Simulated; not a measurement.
Si₃P: single-point calculation

Si₃P (8 atoms in the cell), computed with DFT PBE, scalar-relativistic, plane waves, PAW, no spin polarisation.

The structure was made by swapping elements on the sites of another compound; it need not be a known phase. It belongs to a series of runs on one base structure; here: the structure that the rattled Cu3Au (L1_2) type (Pm-3m, No. 221) fell into. Figures and captions count atoms from 1; the log counts them from 0 in places.

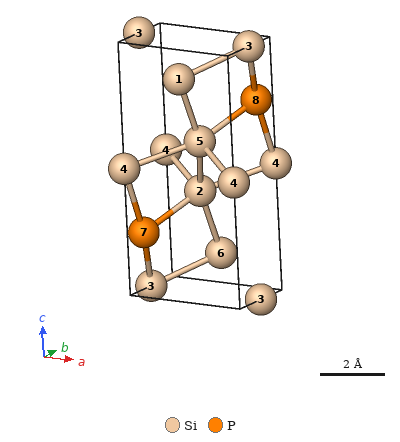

Fig. 1: The structure as given in the input (ball-and-stick view of the cell of the calculation, seen slightly off an axis; atoms are numbered from 1 in the order of the input).

**Input**
```yaml
crystal:
  lattice:
    - [3.6928193051, 0.0, 0.0]
    - [-0.2261309751, 4.3218452548, 0.0]
    - [-0.4734788124, -1.2940818935, 8.2022094816]
  atoms:
    - { symbol: Si, position: [0.4926208822, 0.1228712065, 0.8710794506] }
    - { symbol: Si, position: [0.4342283579, 0.6449245329, 0.3878618855] }
    - { symbol: Si, position: [0.0, 0.5, 0.0] }
    - { symbol: Si, position: [0.0, 0.0, 0.5] }
    - { symbol: Si, position: [0.5657716421, 0.3550754671, 0.6121381145] }
    - { symbol: Si, position: [0.5073791178, 0.8771287935, 0.1289205494] }
    - { symbol: P, position: [0.0673832888, 0.2156717414, 0.2357898589] }
    - { symbol: P, position: [0.9326167112, 0.7843282586, 0.7642101411] }
basis:
  ecutwfc: 420
kpoints:
  mp_grid: { grid: [6, 4, 2] }
hamiltonian:
  xc: pbe
scf:
  occupations: { method: gaussian, width: 0.1 }
  lower_state_search: "off"
output:
  forces: true
  stress: true
  eigenvalues: true
```

Machine: 1 thread of Arm Neoverse V2, 24 GiB of memory available, shared host.

Command:
```bash
dft run input.yaml --threads 1 --pin off --max-ram 2560MiB --backend cpu --events-out ev --progress --plain --runs-dir out
```

**The program's output**
```
Engine: dft, aarch64-unknown-linux-gnu
Pseudopotentials: kind: paw
Pseudopotential: Si, paw, valence charge 4, recommended cutoff 420 eV (normal), Si.paw
Pseudopotential: P, paw, valence charge 5, recommended cutoff 420 eV (normal), P.paw
Functional definition: PBE
  parameter kappa = 0.804
  parameter beta = 0.06672455060314922
  exchange = pbe_x(kappa = kappa, mu = beta*pi^2/3)
  correlation = pbe_c(beta = beta)
Crystal: 8 atoms, lattice volume = 130.906 Å³
Basis set: ecut = 420 eV, 2575 PW (Γ), exchange–correlation on 50×60×120 points (8 copies of the dense FFT grid, shifted against one another)
Bands: 25, of which v1, the nominal top of the filled ones, is band 17 counted from 1 (16 counted from 0)
Symmetry: 2 space group operations
Space group: P-1 (ITA 2), of the structure as read, at distance tolerance 5.1e-5 Å
k-points: 28 of 48
Non-local potential: Si, projectors of the file, l = 0: 2, l = 1: 2, l = 2: 2
Non-local potential: P, projectors of the file, l = 0: 2, l = 1: 2, l = 2: 2
PAW form: soft (Blöchl's): semilocal exchange-correlation on the pseudo side does not see the compensation charge
PAW one-centre angular grid: Si, 110 points (default); XC on 64 Gauss nodes
PAW one-centre angular grid: P, 110 points (default); XC on 64 Gauss nodes
Initial density: superposition of atomic densities (neutral atoms: chi_scale 0, normalization atom), corrected by the library's trained network
Initial wavefunctions: pseudopotential atomic-orbital guess
Functional: x = pbe(κ = 0.804, μ = 0.2195149727645171), c = pbe(β = 0.06672455060314922)
SCF iter   1: F=—  HF=-5324.350903 eV  |F-HF|=—  |Δ(HF+E_count)|=         —  Δρ=2.50e-3  dr2=8.73e-3  ethr=1.77e-3  ⟨swp⟩=10.0  Hψ=4929  notcnv=0
preconditioner: auto → Kerker (q_TF=auto, 2.179 Å⁻¹)  [metal: Δε(μ)=0.080 eV  Ē_g=8.115 eV  σ=0.100 eV  W_gap=0.42  n_scr=18 (ndim 8)  ℏωp=18.9 eV  f_vac=0.000  D(μ)=2.37/eV (n_scr^D=12)]
SCF iter   2: F=—  HF=-5324.350890 eV  |F-HF|=—  |Δ(HF+E_count)|=   1.39e-5  Δρ=1.46e-3  dr2=2.86e-3  ethr=2.57e-5  ⟨swp⟩=1.8  Hψ=1151  notcnv=0  defer=2
SCF iter   3: F=—  HF=-5324.350659 eV  |F-HF|=—  |Δ(HF+E_count)|=   2.31e-4  Δρ=1.60e-4  dr2=2.96e-5  ethr=8.42e-6  ⟨swp⟩=2.8  Hψ=1105  notcnv=0  defer=2
SCF iter   4: F=—  HF=-5324.350699 eV  |F-HF|=—  |Δ(HF+E_count)|=   3.99e-5  Δρ=5.51e-5  dr2=3.74e-6  ethr=8.71e-8  ⟨swp⟩=2.4  Hψ=1102  notcnv=0  defer=2
SCF iter   5: F=—  HF=-5324.350700 eV  |F-HF|=—  |Δ(HF+E_count)|=   1.21e-6  Δρ=8.72e-6  dr2=1.11e-7  ethr=1.10e-8  ⟨swp⟩=2.2  Hψ=1121  notcnv=0  defer=2
SCF iter   6: F=-5324.350700 eV  HF=-5324.350700 eV  |F-HF|=3.85e-10  |Δ(HF+E_count)|=   4.76e-8  Δρ=1.93e-6  dr2=6.38e-9  ethr=2.94e-10  ⟨swp⟩=10.0  Hψ=3577  notcnv=0
SCF 1 converged in 6 iterations: F = -5324.350700 eV  dr2 = 6.38e-9
  greatest PAW one-centre occupation: 0.803 electrons in one spin orbital (limit 2), on the P atom at site 7 (counted from 0), in its partial waves of l = 0
SCF converged after 6 iterations
Free energy (F): -5324.350700 eV
Harris-Foulkes:  -5324.350700 eV  (|F-HF|=3.85e-10)
Internal energy: -5324.338175 eV  (E = F + TS)
E sigma→0 (E₀):  -5324.344438 eV
Entropy (-TS):   -0.012524 eV (-1.566 meV/atom)
Fermi energy:    8.794691 eV
--- Per-component energies (eV) ---
  E_band       = 109.239348
  E_kinetic    = 383.861871
  E_local      = -136.356230  (includes V_loc(G=0)·N_el)
  E_nonlocal   = 220.639357
  E_hartree    = 37.063596
  E_xc         = -456.386023
  E_vxc        = -405.218280  (∫ρ·V_xc dr)
  E_paw        = -4213.030027  (= ΣΔE_a)
  E_vpaw       = -27.814841  (= ΣTr[D̂ρ^β])
  E_aug_tail   = 0.000046  (compensation charges beyond the density's cutoff)
  E_ewald      = -1160.130766
  E_smearing   = -0.012524  (= −TS)
  E_closure    = 0.000000  (closes the sum)
  Σ components = -5324.350700   (vs F -5324.350700, Δ=0.00e0)
--- Forces (eV/Å), atoms counted from 1 ---
  atom   1  Si     0.09114029     0.04720206    -0.03433417
  atom   2  Si    -0.05617471    -0.03417338    -0.02222576
  atom   3  Si     0.00000000     0.00000000     0.00000000
  atom   4  Si     0.00000000     0.00000000     0.00000000
  atom   5  Si     0.05617471     0.03417338     0.02222576
  atom   6  Si    -0.09114029    -0.04720206     0.03433417
  atom   7  P      0.12233058     0.06946294     0.04699341
  atom   8  P     -0.12233058    -0.06946294    -0.04699341
  max |Σ_I F_I| component: 6.94e-18 eV/Å
--- Stress (GPa, compression-positive) ---
       -0.969495       0.814627      -0.016250
        0.814627       0.600140       0.067683
       -0.016250       0.067683       0.240836
  P = ⅓ Tr σ = -0.0428 GPa (-0.428 kbar)
--- Band table (eV; the first three rows and the last of 28) ---
  k-point 0: bands = ["-5.1739", "-3.6906", "-2.5070", "1.4551", "2.1704", "2.5874", "2.7884", "4.0111", "4.3580", "4.8041", "4.9568", "5.6123", "6.6161", "6.8796", "7.6605", "8.0772", "8.2969", "8.7370", "9.6265", "10.8048", "11.7035", "12.1857", "12.8276", "12.9615", "13.3378"]
  k-point 1: bands = ["-4.7468", "-4.6356", "-0.9689", "-0.2439", "2.2950", "2.3406", "3.1365", "3.3023", "5.3810", "5.4256", "5.6075", "5.7033", "6.2857", "6.4240", "7.2501", "7.4909", "8.8949", "9.7475", "10.5992", "11.2261", "11.2906", "11.5111", "11.5161", "11.7708", "12.4909"]
  k-point 2: bands = ["-4.7393", "-3.4228", "-1.9994", "-0.5699", "0.0407", "2.0497", "3.5830", "3.8599", "5.3743", "5.6526", "5.9374", "6.1718", "6.9375", "7.2656", "7.3938", "7.5302", "8.8682", "9.3820", "10.1443", "10.2355", "11.2790", "11.7669", "12.1083", "12.3476", "12.6400"]
  k-point 27: bands = ["-2.3107", "-2.3084", "-0.4259", "-0.0306", "0.0697", "0.5874", "1.8472", "2.1904", "2.2311", "2.8837", "3.9374", "4.6955", "5.1377", "5.2298", "5.7176", "6.3976", "9.5451", "10.4346", "10.6079", "10.9651", "11.9937", "12.2226", "14.4460", "14.5688", "15.2755"]
```

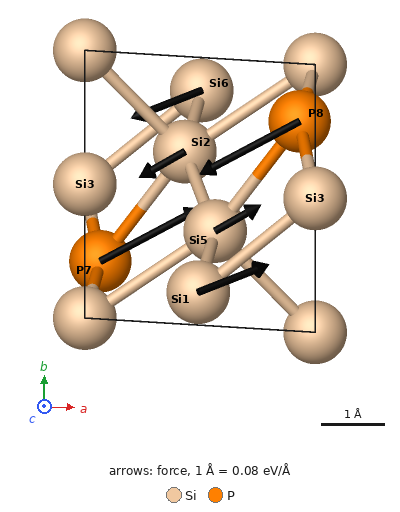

Fig. 2: Forces on the atoms as black arrows (ball-and-stick view of the cell of the calculation, along the c axis; atoms are numbered from 1 in the order of the input). The largest act on P7, P8 (0.15 eV/Å); Si1, Si6 (0.11 eV/Å); Si2, Si5 (0.07 eV/Å). The geometry is not a stationary point of this energy.

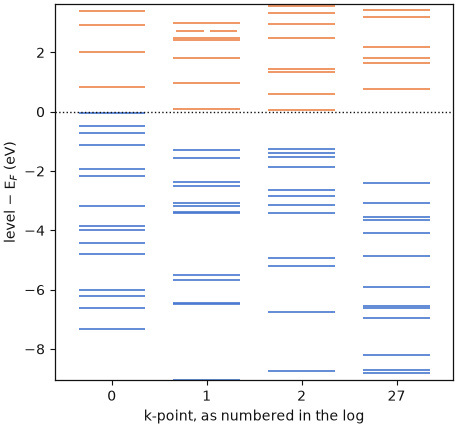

Fig. 3: Kohn–Sham levels near the Fermi level (dotted) at the few k-points that the log prints; levels within 0.02 eV of each other stand side by side. The system is metallic on the full mesh.

**Key numbers**

| quantity | value |
| --- | --- |
| outcome | converged |
| space group (tolerance 0.01 Å) | P-1 (2) |
| electrons treated | 34 |
| free energy | −5324.3507 eV |
| Fermi energy | 8.795 eV |
| gap on the k-point mesh | none (metallic) |
| pressure | −0.04 GPa |
| largest force (length of the vector) | 0.148 eV/Å |
| wall time | 5 s |
| peak memory | 0.37 GiB |
